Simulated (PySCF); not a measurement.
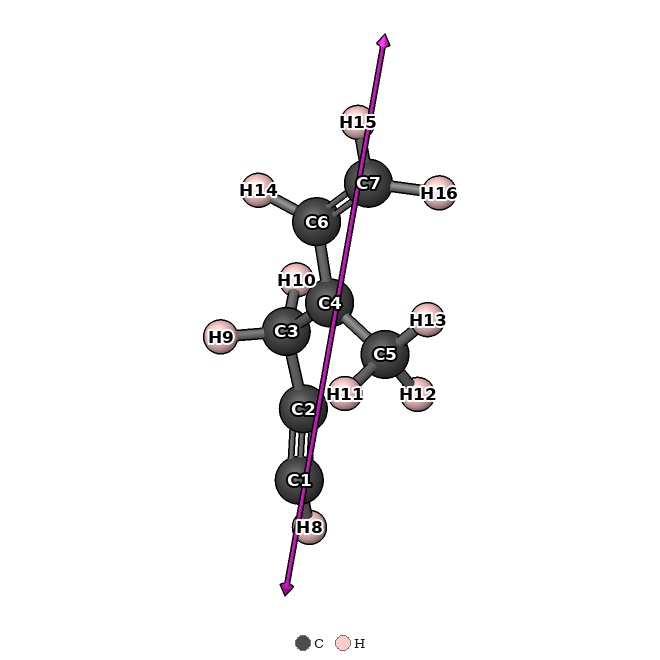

The double arrow shows the direction of the transition dipole to excited singlet state 3 (its length means nothing). State: charge +1, singlet. Geometry: a distorted geometry made from a computed GFN2-xTB structure, not a minimum. Level of theory: TDDFT PBE0/def2-SVPD, vertical, gas phase, core orbitals frozen in the response (PySCF 2.14.0).

How is the transition polarised?

Close to the long direction C1···C7.

Where does the transition lie, and how strong is it?

4.64 eV (267 nm), oscillator strength 0.22, mainly HOMO−2 → LUMO (weight 0.85); transition dipole 3.57 D.

Time and hardware: the TDDFT PBE0/def2-SVPD run behind this (16 atoms in its input) took 28 s on one thread (processor not recorded).
